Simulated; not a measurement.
# Si$_{2}$NH$_{6}$: frequency calculation

- system: Si$_{2}$NH$_{6}$, multiplicity 2
- method: HF/6-31G*, UHF

The geometry was optimised with HF/6-31G*. Figures and captions count atoms from 1; the log counts them from 0 in places.

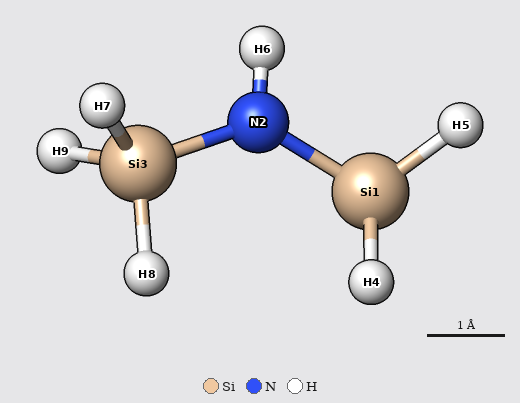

Figure 1. The structure (ball-and-stick view, seen at a tilt; atoms are numbered from 1 in the order of the input). Bond lengths as drawn: H–N 1.00 Å, H–Si 1.47 to 1.48 Å and N–Si 1.73 to 1.74 Å.

## The input
```yaml
crystal:
  periodic: [false, false, false]
  atoms:
    - {symbol: Si, position_ang: [-1.201675, 0.936093, -0.970276]}
    - {symbol: N, position_ang: [0.177988, 0.613740, 0.032188]}
    - {symbol: Si, position_ang: [0.620597, -0.827224, 0.890057]}
    - {symbol: H, position_ang: [-1.654076, -0.325909, -1.591813]}
    - {symbol: H, position_ang: [-0.834410, 1.918094, -2.016679]}
    - {symbol: H, position_ang: [0.748687, 1.416497, 0.218973]}
    - {symbol: H, position_ang: [1.985564, -1.268854, 0.538514]}
    - {symbol: H, position_ang: [-0.343688, -1.879948, 0.527858]}
    - {symbol: H, position_ang: [0.589413, -0.628788, 2.354277]}
basis:
  gaussian: {orbitals: "6-31G*"}
magnetization: {spin_polarized: true, initial_magnetization: 1}
hamiltonian: {xc: hf}
phonons: {temperatures: {t_min: 298.15, t_max: 298.15, t_step: 1}}
```

Run on 1 thread of Arm Neoverse V1, 112 GiB of memory available, shared host.

Command:
```bash
dft run input.yaml --threads 1 --pin off --max-ram 3480MiB --events-out events.jsonl --progress --plain --runs-dir runs
```

## The program's output
```
Functional definition: HF
  name "HF"
  exchange = exact_x
  correlation = 0
714 factors; integrals over basis functions are off by at most 7.5e-4 eV
mean field evaluation 1: about -17297.5447 eV, gradient 2.1e1 eV
mean field evaluation 2: about -17297.6089 eV, gradient 2.2e1 eV
mean field evaluation 4: about -17300.0312 eV, gradient 2.5e0 eV
mean field evaluation 8: about -17300.0960 eV, gradient 2.0e-1 eV
mean field -17300.09723742 eV, -635.7668470480 hartree, gradient 1.3e-5 eV, S^2 0.753887; 0 other end points of the search recorded, 0 dependent functions left out
the calculation of the forces begins
reference -17300.09723742 eV, -635.7668470480 hartree; 21, 20 occupied and 44, 45 virtual orbitals, 714 factors
these checks for a lower state are left out or cut short: stability, starts, cluster_reference, orbital_swaps, neighbouring_geometries, increment
714 factors; integrals over basis functions are off by at most 7.5e-4 eV
mean field evaluation 16: about -17300.0079 eV, gradient 3.0e-1 eV
mean field -17300.09715415 eV, -635.7668439882 hartree, gradient 2.5e-6 eV, S^2 0.753880; 0 other end points of the search recorded, 0 dependent functions left out
[... from here on the field's lines of each further geometry are left out, up to the last ...]
the calculation of the forces begins
reference -17300.09717617 eV, -635.7668447973 hartree; 21, 20 occupied and 44, 45 virtual orbitals, 714 factors
these checks for a lower state are left out or cut short: stability, starts, cluster_reference, orbital_swaps, neighbouring_geometries, increment
714 factors; integrals over basis functions are off by at most 7.5e-4 eV
mean field -17300.09717545 eV, -635.7668447706 hartree, gradient 1.1e-6 eV, S^2 0.753888; 0 other end points of the search recorded, 0 dependent functions left out
the calculation of the forces begins
reference -17300.09717545 eV, -635.7668447706 hartree; 21, 20 occupied and 44, 45 virtual orbitals, 714 factors
Total energy: -17300.09723742 eV, -635.7668470480 hartree
Atom 0 at    -1.201675     0.936093    -0.970276 Å, force    -0.000753     0.000192    -0.000800 eV/Å
Atom 1 at     0.177988     0.613740     0.032188 Å, force     0.000202     0.000029     0.000721 eV/Å
Atom 2 at     0.620597    -0.827224     0.890057 Å, force    -0.000281     0.000648     0.000555 eV/Å
Atom 3 at    -1.654076    -0.325909    -1.591813 Å, force     0.000092    -0.000004     0.000268 eV/Å
Atom 4 at    -0.834410     1.918094    -2.016679 Å, force     0.000272     0.000060    -0.000009 eV/Å
Atom 5 at     0.748687     1.416497     0.218973 Å, force    -0.000089    -0.000441    -0.000687 eV/Å
Atom 6 at     1.985564    -1.268854     0.538514 Å, force     0.000150     0.000107     0.000001 eV/Å
Atom 7 at    -0.343688    -1.879948     0.527858 Å, force     0.000140     0.000290    -0.000106 eV/Å
Atom 8 at     0.589413    -0.628788     2.354277 Å, force     0.000266    -0.000880     0.000057 eV/Å
Dipole moment:     0.099482     0.153768     0.073683 e Å
Vibrations: 23.02 68.46 225.25 400.00 630.28 708.00 783.80 860.11 888.72 985.48 992.49 1031.85 1059.06 1096.54 1343.18 2328.05 2356.52 2358.41 2375.46 2400.71 3776.69 cm⁻¹, zero-point energy 1.654696 eV
```

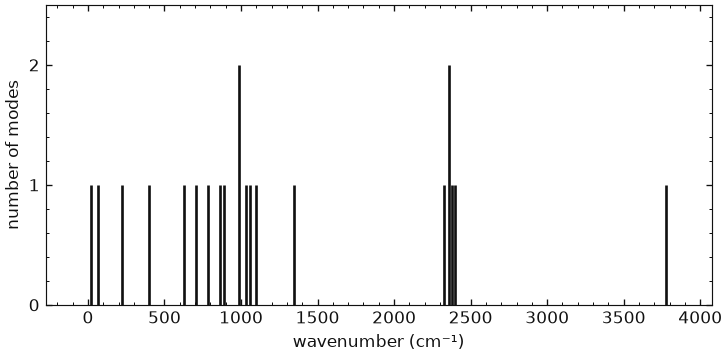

Figure 2. Harmonic vibrational wavenumbers from the force constants; neighbouring modes closer than 17 cm⁻¹ are counted in one stick. 21 modes from 23 to 3777 cm⁻¹, none imaginary.

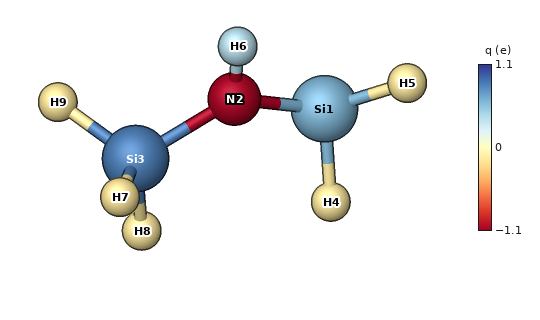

Figure 3. Mulliken charges, as the colour of each atom (ball-and-stick view, seen at a tilt; atoms are numbered from 1 in the order of the input). By element: Si +0.60 to +0.83, N −1.06 and H −0.16 to +0.38 e.

## Key numbers

```csv
quantity,value
outcome,converged
total energy,−635.766847 hartree
basis functions,65
largest force,0.001 eV/Å
⟨S²⟩,0.754
zero-point energy,0.060809 hartree
dipole moment,0.95 D
"wavenumbers, lowest and highest",23 and 3777 cm⁻¹
wall time,57 s
peak memory,0.13 GiB
```
